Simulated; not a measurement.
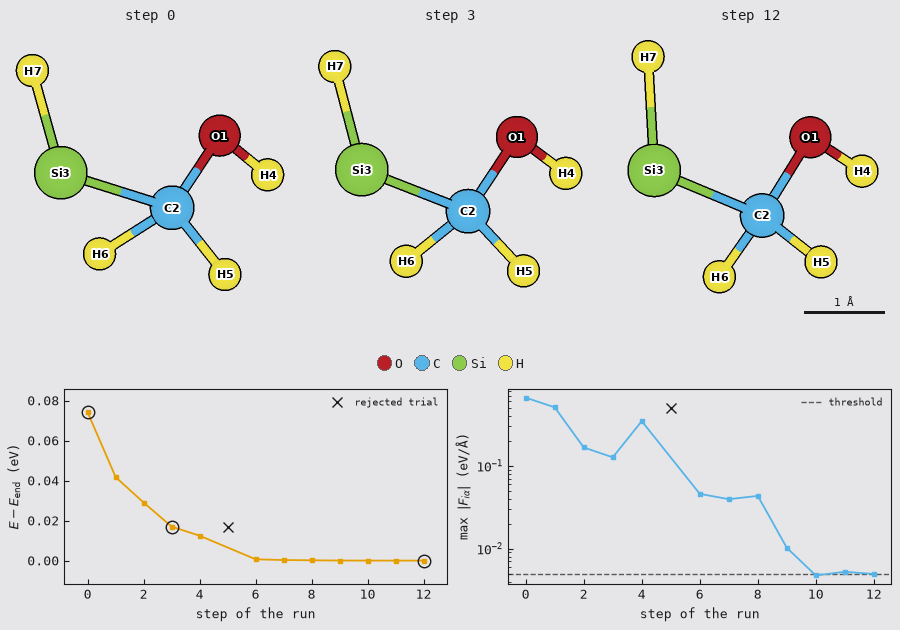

Frames of a relaxation of CH$_{4}$OSi, marked on the history of the run. The picture is a ball-and-stick view, seen from a free direction.

Level of theory: RKS PBE0-D4/def2-TZVP. Settings: force threshold 0.005 eV/Å; at most 200 steps.

> Describe the path.

After 11 accepted moves (12 points after the start) the energy has fallen by 0.074 eV. The largest force component goes from 0.67 to 0.0049 eV/Å. The line search rejected the trial step at point 5 of the run, counted from 0. The largest move after the best rigid fit is that of H6, 0.43 Å. By element the largest moves are H 0.43 Å, C 0.18 Å, O 0.12 Å, Si 0.11 Å. Near-neighbour distances that change, for instance: C2–H6 1.182 → 1.112 Å, Si3–H7 1.547 → 1.524 Å, O1–C2 1.390 → 1.409 Å, O1–H4 0.976 → 0.962 Å. Bond angles that change, for instance: Si3–C2–H6 78.6° → 101.8°, Si3–C2–H5 115.4° → 107.6°, O1–C2–Si3 124.2° → 117.6°. Among other motions, groups turn about C2–Si3 by about 25°. The run took 26 s on 2 threads of Intel Xeon Platinum 8175M @ 2.50GHz (shared host). From step 0 to 3: H6 moves most (0.15 Å), energy −0.057 eV. From step 3 to 12: H6 moves most (0.28 Å), energy −0.017 eV.
